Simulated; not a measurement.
# Simulated STM of 1T-PtSSe, 2 layers, AB, part 3 of 3

Aim: Tersoff-Hamann images and vacuum spectra of 1T-PtSSe, 2 layers, AB.

Plane-wave DFT, LDA, built-in PAW (the session's first sound run).

So far. Step 2 (Relaxation): The lattice constant a goes from 3.660 to 3.593 Å. Step 3 (Images and spectra): Over the biases and setpoints the corrugation runs from 0.062 to 0.46 Å.

## (4) Another functional: hamiltonian.xc = "rpbe"

This step: plane-wave DFT, RPBE, built-in PAW; Tersoff-Hamann images, but for the change named below.

The geometry is kept and the functional is RPBE; other changes against the main runs: but for the change named below files.

Contents of input.yaml:

```yaml
crystal:
  lattice:
    - [3.5934547687, 0.0, 0.0]
    - [-1.7967273843, 3.112023117, 0.0]
    - [0.0, 0.0, 24.9460753805]
  atoms:
    - { symbol: Se, position: [0.6666666667, 0.3333333333, 0.3407349601] }
    - { symbol: Pt, position: [0.0, 0.0, 0.3938104337] }
    - { symbol: S, position: [0.3333333333, 0.6666666667, 0.4414728052] }
    - { symbol: Se, position: [0.0, 0.0, 0.5586719227] }
    - { symbol: Pt, position: [0.3333333333, 0.6666666667, 0.6116514011] }
    - { symbol: S, position: [0.6666666667, 0.3333333333, 0.6592650399] }
kpoints:
  mp_grid: { grid: [18, 18, 1] }
hamiltonian:
  xc: rpbe
scf:
  occupations: { method: fermi_dirac, width: 0.05 }
  convergence: { dr2_threshold: 1.0e-09 }
  n_extra_bands: 13
efield:
  axis: 3
  dipole_correction: true
  ramp_position: 0.97
  ramp_width: 0.06
output:
  band_densities: [{ e_range: [-2.0, 0] }, { e_range: [0, 2.0] }]
  write_potential: true
  write_density: true
  volumetric_format: npy
```

Command:

```console
dft run input.yaml --threads 4 --pin off --max-ram 6144MiB --backend cpu --events-out ev --progress --plain --runs-dir out
```

Numbers of over 12 decimals in the logs are rounded to 6 here.

The log of the run:

```text
[...]
Crystal: 6 atoms, lattice volume = 278.970 Å³
Basis set: ecut = 420 eV, 5363 PW (Γ)
Bands: 53, of which v1, the nominal top of the filled ones, is band 40 counted from 1 (39 counted from 0)
Symmetry: 6 space group operations
[...]
k-points: 37 of 324 (time reversal used)
[...]
SCF iter   1: F=—  HF=-37836.799925 eV  |F-HF|=—  |Δ(HF+E_count)|=         —  Δρ=2.46e-3  dr2=6.77e-2  ethr=1.77e-3  p=-0.049 e·Å  D=-3.16e-2 V/Å  ΔV_dip=0.79 eV  dr2_dipole=2.37e-2  V_vac-E_F(+/−)=5.34/4.55 eV  ⟨swp⟩=8.7  Hψ=9076  notcnv=0  defer=79
[...]
SCF iter  14: F=-37836.801142 eV  HF=-37836.801142 eV  |F-HF|=6.91e-10  |Δ(HF+E_count)|=  2.11e-10  Δρ=2.65e-7  dr2=9.22e-10  ethr=1.25e-12  p=-0.079 e·Å  D=-5.11e-2 V/Å  ΔV_dip=1.28 eV  dr2_dipole=3.18e-10  V_vac-E_F(+/−)=5.61/4.33 eV  ⟨swp⟩=17.2  Hψ=7610  notcnv=0
SCF 1 converged in 14 iterations: F = -37836.801142 eV  dr2 = 9.22e-10
[...]
SCF converged after 14 iterations
Free energy (F): -37836.801142 eV
[...]
Internal energy: -37836.801119 eV  (E = F + TS)
E sigma→0 (E₀):  -37836.801130 eV
Entropy (-TS):   -0.000022 eV (-0.004 meV/atom)
Fermi energy:    2.185661 eV
Dipole field:    D = -0.051108 V/Å  (p = -0.078792 e·Å, saw-weighted, corrected)
Work function:   Φ+ = 5.6053 eV   Φ− = 4.3304 eV
[...]
--- Band table (eV; the first three rows and the last of 37) ---
  k-point 0: bands = [... 36 lower, 0.8245, 1.3832, 1.3832, 1.3896, 4.2210, 4.2210, 4.7786, 4.7786, ... 9 higher]
  k-point 1: bands = [... 36 lower, 0.8369, 1.3960, 1.4163, 1.5401, 3.9767, 4.1586, 4.5433, 4.7195, ... 9 higher]
  k-point 2: bands = [... 36 lower, 0.8522, 1.4123, 1.4959, 1.7152, 3.4531, 4.0082, 4.0335, 4.5763, ... 9 higher]
  k-point 36: bands = [... 36 lower, -0.0637, 0.2476, 0.5037, 0.7580, 2.7597, 2.9451, 3.6160, 3.8293, ... 9 higher]
--- Band densities, each state counted as filled ---
  window                                       electrons  max residual (eV)  cut levels
  e_range: [-2, 0]                              7.185185             4.1e-6           0
  e_range: [0, 2]                               6.567901             5.0e-4           0
```

Wall time 18 s (4 threads of Arm Neoverse V2, shared host); peak memory 0.99 GiB.

This step gave:

```
dipole along the normal        : -0.07879 e·Å
decay constant at -2 V         : 1.356 Å⁻¹
decay constant at +2 V         : 1.191 Å⁻¹
step between the vacuum levels : 1.275 eV
```

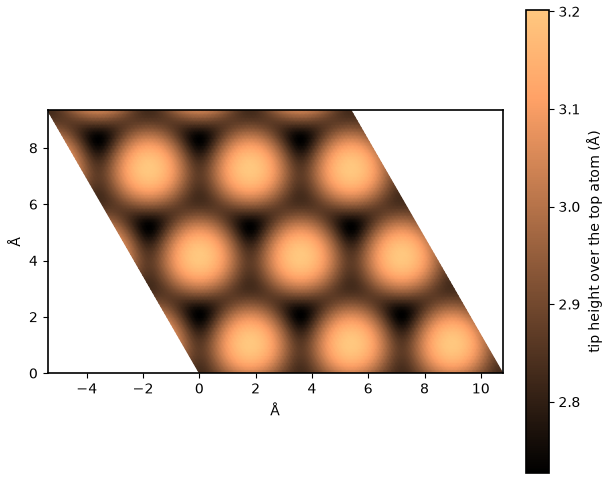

Tip height over the top atom over a1 and a2. Constant current at the density 1.871e-04 e/Å^3, sample bias -2 V. The cell is repeated, with its origin at the lower left corner.

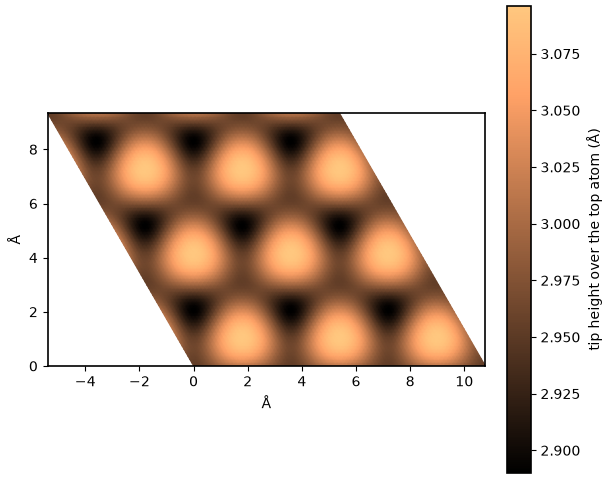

Tip height over the top atom over a1 and a2. Constant current at the density 1.874e-04 e/Å^3, sample bias +2 V. The cell is repeated, with its origin at the lower left corner.

The gap is 0.90 eV.

## (5) Another functional: hamiltonian.xc = "hse06"

This step: plane-wave DFT, HSE06, built-in PAW; Tersoff-Hamann images, but for the change named below.

The geometry is kept and the functional is HSE06; other changes against the main runs: but for the change named below files and k-mesh 18×18×1 → 9×9×1.

Edit input.yaml of step 4 so:

```diff
@@ -13,5 +13,5 @@
 kpoints:
-  mp_grid: { grid: [18, 18, 1] }
+  mp_grid: { grid: [9, 9, 1] }
 hamiltonian:
-  xc: rpbe
+  xc: hse06
 scf:
```

The log of the run:

```text
[...]
Crystal: 6 atoms, lattice volume = 278.970 Å³
Basis set: ecut = 420 eV, 5363 PW (Γ)
Bands: 53, of which v1, the nominal top of the filled ones, is band 40 counted from 1 (39 counted from 0)
Symmetry: 6 space group operations
[...]
k-points: 12 of 81 (time reversal used)
[...]
SCF iter   1: F=—  HF=-37790.340271 eV  |F-HF|=—  |Δ(HF+E_count)|=         —  Δρ=3.34e-3  dr2=6.72e-2  ethr=1.77e-3  p=-0.049 e·Å  D=-3.16e-2 V/Å  ΔV_dip=0.79 eV  dr2_dipole=1.54e-2  V_vac-E_F(+/−)=5.40/4.62 eV  ⟨swp⟩=13.7  Hψ=3488  notcnv=0  reapply=4
[...]
SCF iter   8: F=-37790.331119 eV  HF=-37790.331139 eV  |F-HF|=2.04e-5  |Δ(HF+E_count)|=   1.70e-6  Δρ=5.16e-5  dr2=1.98e-5  ethr=1.81e-7  p=-0.076 e·Å  D=-4.96e-2 V/Å  ΔV_dip=1.24 eV  dr2_dipole=6.22e-6  V_vac-E_F(+/−)=5.69/4.45 eV  ⟨swp⟩=3.6  Hψ=1261  notcnv=0  defer=6
SCF 1 stopped early in 8 iterations: F = -37790.331119 eV  dr2 = 1.98e-5
[...]
Exchange kernel: α = 0.2500, screened, ω = 0.2079 Å⁻¹, Wigner–Seitz truncation, v(0) = 1046.9030 eV·Å³, q-mesh 9×9×1, nearest image of the exchange supercell L = 24.95 Å, pair-density grid 18×18×120, without the augmentation charges, whose exchange is taken in its separable form by FFT convolution over the k-point mesh (sized by the pseudopotential files, 24×24×180 at the most), smooth part of the exact exchange by density-matrix convolution
Frozen-core exchange: fock
SCF iter   1: F=—  HF=-37798.950713 eV  |F-HF|=—  |Δ(HF+E_count)|=         —  Δρ=4.62e-3  dr2=2.79e-2  ethr=2.47e-7  p=-0.076 e·Å  D=-4.96e-2 V/Å  ΔV_dip=1.24 eV  dr2_dipole=7.58e-4  V_vac-E_F(+/−)=5.90/4.66 eV  ⟨swp⟩=17.8  Hψ=3723  notcnv=0
efield: sawtooth ramp at fractional position 0.9700 (kept from the solve that this one continues, or follows in the run), width 0.0600; the density the first Hamiltonian is built on has a dipole p = -0.076 e·Å; the dipole correction subtracts the counter field D = -4.96e-2 V/Å, which shifts the + side's vacuum level by +1.24 eV against the − side's; the planar-averaged density in the ramp window peaks in size at 1.1e-5 e/Å³
[...]
SCF iter   2: F=—  HF=-37798.939032 eV  |F-HF|=—  |Δ(HF+E_count)|=   1.17e-2  Δρ=2.81e-3  dr2=2.55e-2  ethr=2.47e-7  p=-0.101 e·Å  D=-6.52e-2 V/Å  ΔV_dip=1.63 eV  dr2_dipole=4.68e-3  V_vac-E_F(+/−)=6.09/4.46 eV  ⟨swp⟩=5.2  Hψ=2342  notcnv=0  defer=2  κ⁻¹=1.0e0(r=1)
[...]
SCF iter   9: F=-37798.961419 eV  HF=-37798.961427 eV  |F-HF|=8.68e-6  |Δ(HF+E_count)|=   6.30e-5  Δρ=4.16e-5  dr2=1.55e-5  ethr=2.16e-7  p=-0.087 e·Å  D=-5.64e-2 V/Å  ΔV_dip=1.41 eV  dr2_dipole=4.12e-7  V_vac-E_F(+/−)=5.99/4.58 eV  ⟨swp⟩=3.0  Hψ=1250  notcnv=0
SCF 2 stopped early in 9 iterations: F = -37798.961419 eV  dr2 = 1.55e-5
hybrid outer 1: dexx = +3.256e-2 eV, tail = 2.30e-4 eV
[...]
Frozen-core exchange: fock
SCF iter   1: F=—  HF=-37798.961886 eV  |F-HF|=—  |Δ(HF+E_count)|=         —  Δρ=7.81e-5  dr2=1.97e-5  ethr=1.44e-6  p=-0.087 e·Å  D=-5.64e-2 V/Å  ΔV_dip=1.41 eV  dr2_dipole=4.57e-7  V_vac-E_F(+/−)=5.99/4.58 eV  ⟨swp⟩=7.9  Hψ=1646  notcnv=0
[...]
SCF iter  11: F=-37798.961888 eV  HF=-37798.961888 eV  |F-HF|=1.46e-10  |Δ(HF+E_count)|=   1.07e-9  Δρ=2.64e-7  dr2=1.58e-10  ethr=2.12e-12 (applied; sched 1.00e-12)  p=-0.087 e·Å  D=-5.64e-2 V/Å  ΔV_dip=1.41 eV  dr2_dipole=5.92e-12  V_vac-E_F(+/−)=5.99/4.58 eV  ⟨swp⟩=2.0  Hψ=2329  notcnv=0
SCF 3 converged in 11 iterations: F = -37798.961888 eV  dr2 = 1.58e-10
hybrid outer 2: dexx = +4.351e-6 eV, tail = 1.15e-7 eV, Δε = 4.20e-3 eV (about 1.28e-4 eV left of the loop's levels)
[...]
hybrid SCF converged: 2 outer / 20 inner (+8 warm-up), last move |dexx| = 4.35e-6 eV, tail = 1.15e-7 eV
Stability not checked: this state was not tested for a lower state beside it, because the functional holds exact exchange (a hybrid, or Hartree-Fock), whose exchange loop this test does not read (fock_operator; see scf.lower_state_search)
Free energy (F): -37798.961889 eV
Frozen-core exchange: fock
[...]
Internal energy: -37798.961888 eV  (E = F + TS)
E sigma→0 (E₀):  -37798.961889 eV
Entropy (-TS):   -0.000000 eV (-0.000 meV/atom)
Fermi energy:    1.866577 eV
Dipole field:    D = -0.056434 V/Å  (p = -0.087003 e·Å, saw-weighted, corrected)
Work function:   Φ+ = 5.9911 eV   Φ− = 4.5833 eV
[...]
--- Band table (eV; the first three rows and the last of 12) ---
  k-point 0: bands = [... 36 lower, 0.1932, 0.8478, 0.8563, 0.8563, 4.3207, 4.3207, 4.9846, 4.9846, ... 9 higher]
  k-point 1: bands = [... 36 lower, 0.1736, 0.8384, 0.8401, 1.1356, 3.4603, 4.1049, 4.1448, 4.7801, ... 9 higher]
  k-point 2: bands = [... 36 lower, -0.1104, 0.5553, 0.5987, 0.8548, 2.6411, 3.4465, 3.8604, 4.5528, ... 9 higher]
  k-point 11: bands = [... 36 lower, -1.1710, -0.8089, -0.4825, -0.2469, 2.7699, 2.9775, 3.7653, 4.0083, ... 9 higher]
--- Band densities, each state counted as filled ---
  window                                       electrons  max residual (eV)  cut levels
  e_range: [-2, 0]                              3.975309             5.0e-4           0
  e_range: [0, 2]                               4.592593             1.5e-4           0
```

Wall time 1.8 min (4 threads); peak memory 4 GiB; 6.7 min of CPU time.

This step gave:

```yaml
dipole_along_the_normal: -0.08700 e·Å
decay_constant_at_minus_2_v: 1.407 Å⁻¹
decay_constant_at_plus_2_v: 1.183 Å⁻¹
step_between_the_vacuum_levels: 1.408 eV
```

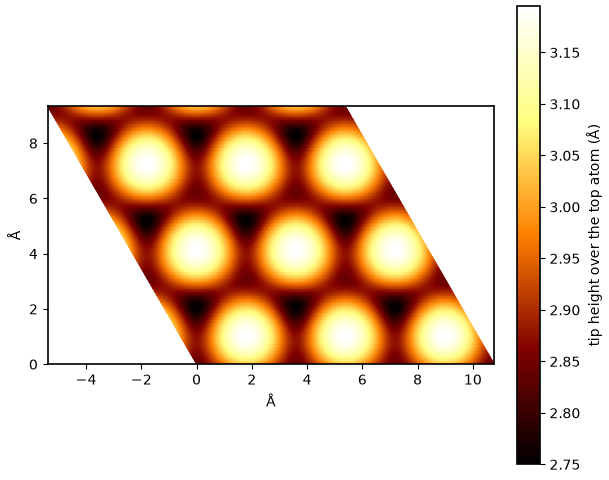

Tip height over the top atom over a1 and a2. Constant current at the density 1.316e-04 e/Å^3, sample bias -2 V. The cell is repeated, with its origin at the lower left corner.

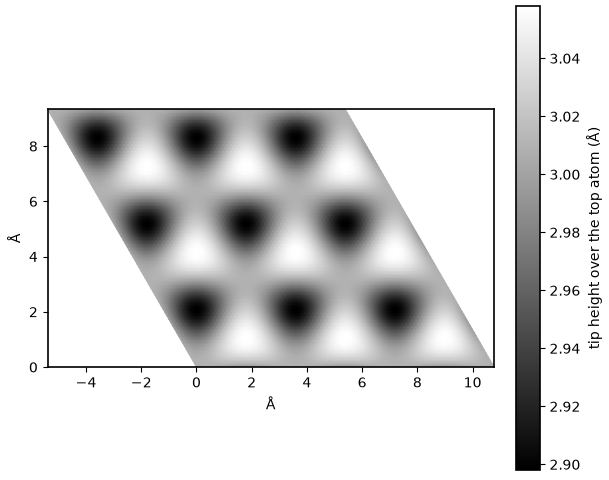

Tip height over the top atom over a1 and a2. Constant current at the density 1.034e-04 e/Å^3, sample bias +2 V. The cell is repeated, with its origin at the lower left corner.

The gap is 1.48 eV.

## (6) Varying the input

This step: plane-wave DFT, LDA, built-in PAW; Tersoff-Hamann images.

A run with a changed input: it repeats the earlier run that gave the images with kpoints.mp_grid.grid from [18, 18, 1] to [5, 5, 1]; its output block differs too.

Edit input.yaml of step 5 so:

```diff
@@ -13,5 +13,5 @@
 kpoints:
-  mp_grid: { grid: [9, 9, 1] }
+  mp_grid: { grid: [5, 5, 1] }
 hamiltonian:
-  xc: hse06
+  xc: lda
 scf:
```

The log of the run:

```text
[...]
Crystal: 6 atoms, lattice volume = 278.970 Å³
Basis set: ecut = 420 eV, 5363 PW (Γ)
Bands: 53, of which v1, the nominal top of the filled ones, is band 40 counted from 1 (39 counted from 0)
Symmetry: 6 space group operations
[...]
k-points: 5 of 25 (time reversal used)
[...]
SCF iter   1: F=—  HF=-36997.672246 eV  |F-HF|=—  |Δ(HF+E_count)|=         —  Δρ=3.86e-3  dr2=4.88e-2  ethr=1.77e-3  p=-0.049 e·Å  D=-3.16e-2 V/Å  ΔV_dip=0.79 eV  dr2_dipole=2.43e-4  V_vac-E_F(+/−)=5.79/5.00 eV  ⟨swp⟩=10.4  Hψ=1272  notcnv=0  defer=9
[...]
SCF iter  13: F=-36997.666479 eV  HF=-36997.666479 eV  |F-HF|=3.78e-10  |Δ(HF+E_count)|=  5.17e-10  Δρ=2.89e-7  dr2=5.11e-10  ethr=1.25e-12  p=-0.067 e·Å  D=-4.32e-2 V/Å  ΔV_dip=1.08 eV  dr2_dipole=9.51e-11  V_vac-E_F(+/−)=5.91/4.83 eV  ⟨swp⟩=12.4  Hψ=1020  notcnv=0
SCF 1 converged in 13 iterations: F = -36997.666479 eV  dr2 = 5.11e-10
[...]
SCF converged after 13 iterations
Free energy (F): -36997.666479 eV
[...]
Internal energy: -36997.666466 eV  (E = F + TS)
E sigma→0 (E₀):  -36997.666473 eV
Entropy (-TS):   -0.000013 eV (-0.002 meV/atom)
Fermi energy:    1.760091 eV
Dipole field:    D = -0.043227 V/Å  (p = -0.066642 e·Å, saw-weighted, corrected)
Work function:   Φ+ = 5.9082 eV   Φ− = 4.8298 eV
[...]
--- Band table (eV; the first three rows and the last of 5) ---
  k-point 0: bands = [... 36 lower, 0.5709, 1.0024, 1.0024, 1.0240, 3.9307, 3.9307, 4.3599, 4.3599, ... 9 higher]
  k-point 1: bands = [... 36 lower, 0.4891, 0.9245, 1.0790, 1.2210, 2.3603, 2.9247, 3.4771, 3.9385, ... 9 higher]
  k-point 2: bands = [... 36 lower, -0.6894, -0.2667, -0.2543, 0.2616, 2.9847, 3.5444, 3.6716, 4.0565, ... 9 higher]
  k-point 4: bands = [... 36 lower, -0.5206, -0.1504, 0.0344, 0.3615, 2.5066, 2.8363, 3.3489, 3.6165, ... 9 higher]
--- Band densities, each state counted as filled ---
  window                                       electrons  max residual (eV)  cut levels
  e_range: [-2, 0]                              6.720000             3.4e-6           0
  e_range: [0, 2]                               6.720000             1.2e-4           0
```

The job ended after 2.5 s (4 threads; peak memory 0.62 GiB).

```
                                  quantity  this run  earlier run  difference
             dipole along the normal (e·Å)  -0.06664     -0.07132      0.0047
              decay constant at -2 V (Å⁻¹)     1.399        1.393      0.0053
corrugation at -2 V, setpoint from 3 Å (Å)    0.4773       0.4563       0.021
              decay constant at +2 V (Å⁻¹)     1.257        1.247       0.011
corrugation at +2 V, setpoint from 3 Å (Å)    0.2094       0.1995      0.0099
```

What moves beyond 0.01 in its unit (for the dipole 0.5 % and 5e-5 e·Å, for corrugations under 0.1 Å a tenth of their size): dipole along the normal (+0.00468 e·Å), corrugation at -2 V, setpoint from 3 Å (+0.021 Å) and decay constant at +2 V (+0.0107 Å⁻¹).

The change shows in the results, which are not taken further.

## (7) A changed input

This step: plane-wave DFT, LDA, built-in PAW; Tersoff-Hamann images, but for the change named below.

An input spoilt on purpose, to show how the run answers: it repeats the earlier run that gave the images with hamiltonian.hubbard to sites: [species: Pt, l: f, u_eff: 4.0], and scf.max_iter set to 100; its output block differs too.

Edit input.yaml of step 6 so:

```diff
@@ -13,5 +13,6 @@
 kpoints:
-  mp_grid: { grid: [5, 5, 1] }
+  mp_grid: { grid: [18, 18, 1] }
 hamiltonian:
   xc: lda
+  hubbard: { sites: [{ species: Pt, l: f, u_eff: 4.0 }] }
 scf:
@@ -20,2 +21,3 @@
   n_extra_bands: 13
+  max_iter: 100
 efield:
```

The log of the run:

```text
Error: inconsistent input (hamiltonian.hubbard.sites[].l, hamiltonian.hubbard.sites[].shell): hamiltonian.hubbard: the Pt pseudopotential carries no l=3 pseudo-atomic shell — pick an l its table provides
```

Run time: 0.14 s. Hardware: 4 threads; peak memory 0.098 GiB.

The program refused the input before any cycle.

The program's message: “Error: inconsistent input (hamiltonian.hubbard.sites[].l, hamiltonian.hubbard.sites[].shell): hamiltonian.hubbard: the Pt pseudopotential carries no l=3 pseudo-atomic shell — pick an l its table provi …”

The fault put into the input: a U on a shell that isn't there.

## (8) Summary of results

```
filled states, sample bias -0.8 V, setpoint the mean density at 3 Å   : corrugation 0.30 Å, highest over S
filled states, sample bias -0.8 V, setpoint the mean density at 4.5 Å : corrugation 0.080 Å, highest over S
filled states, sample bias -2 V, setpoint the mean density at 3 Å     : corrugation 0.46 Å, highest over S
filled states, sample bias -2 V, setpoint the mean density at 4.5 Å   : corrugation 0.14 Å, highest over S
filled states, sample bias -3 V, setpoint the mean density at 3 Å     : corrugation 0.46 Å, highest over S
filled states, sample bias -3 V, setpoint the mean density at 4.5 Å   : corrugation 0.15 Å, highest over S
empty states, sample bias +0.8 V, setpoint the mean density at 3 Å    : corrugation 0.25 Å, highest over S
empty states, sample bias +0.8 V, setpoint the mean density at 4.5 Å  : corrugation 0.081 Å, highest over S
empty states, sample bias +2 V, setpoint the mean density at 3 Å      : corrugation 0.20 Å, highest over S
empty states, sample bias +2 V, setpoint the mean density at 4.5 Å    : corrugation 0.062 Å, highest over S
empty states, sample bias +3 V, setpoint the mean density at 3 Å      : corrugation 0.21 Å, highest over S
empty states, sample bias +3 V, setpoint the mean density at 4.5 Å    : corrugation 0.081 Å, highest over S
```

In words: The bright spots lie over S in the filled states and over S in the empty states, with corrugations from 0.062 to 0.46 Å. Between 3 and 5 Å the density falls as exp(−2κz) with κ from 1.25 to 1.41 Å⁻¹, so the current drops by a factor of 12 to 17 per ångström. Biases count from the Fermi level of the run, which lies in the gap, so windows that don't reach a band edge give no image. The Tersoff-Hamann model takes an s-wave tip and leaves out forces between tip and sample. Spin-orbit coupling is left out, which matters for the bands of elements this heavy.

[Logs are printed without paths, hosts, clocks, repeated set-up lines and the standing remarks that a program may print on its own settings, such as how far it seeks lower states.]

[Hosts, paths, dates, database ids (printed as entryN), source tags and the programs' standing remarks are cut or masked in the printed files.]
